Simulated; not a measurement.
Input of the run:

```
crystal:
  lattice:
    - [5.5629332291, 0.0, 0.0]
    - [0.0, 5.5629332291, 0.0]
    - [0.0, 0.0, 4.4103208183]
  atoms:
    - { symbol: Li, position: [0.7712210351, 0.7712210351, 0.5] }
    - { symbol: Li, position: [0.5, 0.5, 0.0] }
    - { symbol: Li, position: [0.2287789649, 0.2287789649, 0.5] }
    - { symbol: Li, position: [0.5, 0.0, 0.0] }
    - { symbol: Li, position: [0.2287789649, 0.7712210351, 0.5] }
    - { symbol: Li, position: [0.0, 0.5, 0.0] }
    - { symbol: Li, position: [0.7712210351, 0.2287789649, 0.5] }
    - { symbol: Ge, position: [0.0, 0.0, 0.0] }
basis:
  ecutwfc: 420
kpoints:
  mp_grid: { grid: [8, 8, 8] }
  band_path:
    path:
      - [[0.0, 0.0, 0.0], [0.0, 0.5, 0.0], [0.5, 0.5, 0.0], [0.0, 0.0, 0.0], [0.0, 0.0, 0.5], [0.0, 0.5, 0.5], [0.5, 0.5, 0.5], [0.0, 0.0, 0.5]]
      - [[0.0, 0.5, 0.0], [0.0, 0.5, 0.5]]
      - [[0.5, 0.5, 0.0], [0.5, 0.5, 0.5]]
    npoints: 14
hamiltonian:
  xc: pbe
scf:
  occupations: { method: gaussian, width: 0.1 }
  n_extra_bands: 20
output:
  forces: true
  stress: true
  eigenvalues: true
  populations: true
  dos: { projected: true, de: 0.02, nscf_kmesh: { grid: [10, 10, 10] } }
  bader: true
  write_density: true
  write_potential: true
  elf: true
  volumetric_format: npy
```

Launched with:
```bash
dft run input.yaml --threads 1 --pin off --max-ram 2048MiB --backend cpu --events-out ev --progress --plain --runs-dir out
```

What does the calculation give for the electronic structure? The path is Γ–X–M–Γ–Z–R–A–Z|X–R|M–A.

A metal: bands cross the Fermi level along this path. The density of states at the Fermi level isn't well fixed here: it changes fast, and within 0.3 eV it runs from 1.7 to 4.5 per eV and cell. By projected weight, the states within 0.3 eV of the Fermi level are Li (70 %) and Ge (30 %); the projections cover about 70 % of the total there.

The structure is an invented one, so it need not be a known or stable phase.

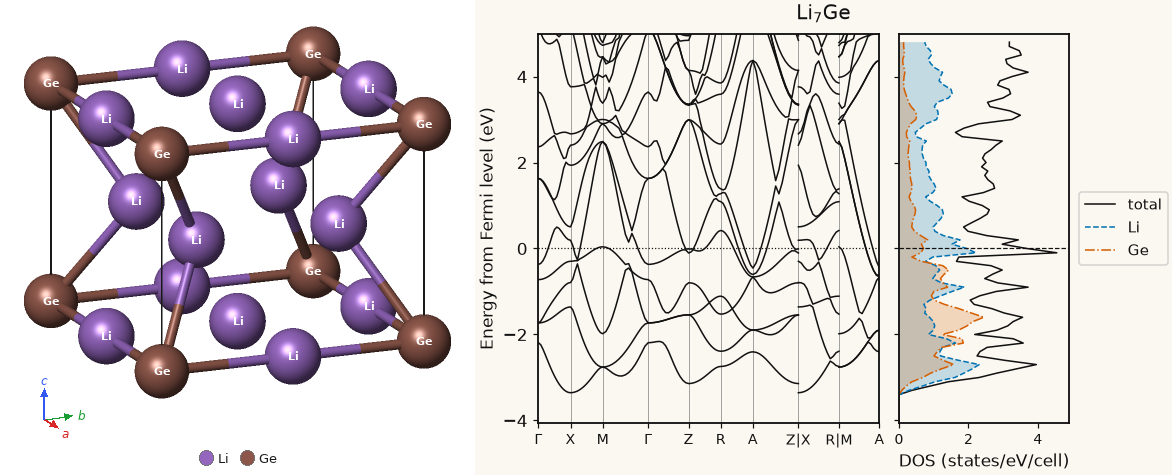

Band structure and density of states, beside the structure. Energies are counted from the Fermi level. The partial curves are projected on Löwdin-orthogonalised atomic shells; they sum to less than the total at higher energies, where shells without a projector contribute.

The PBE single point behind this (8 atoms in its input) took 2.7 min on one thread of Arm Neoverse V1, with a peak memory of 0.66 GiB. The host was shared, and the program was a development build.
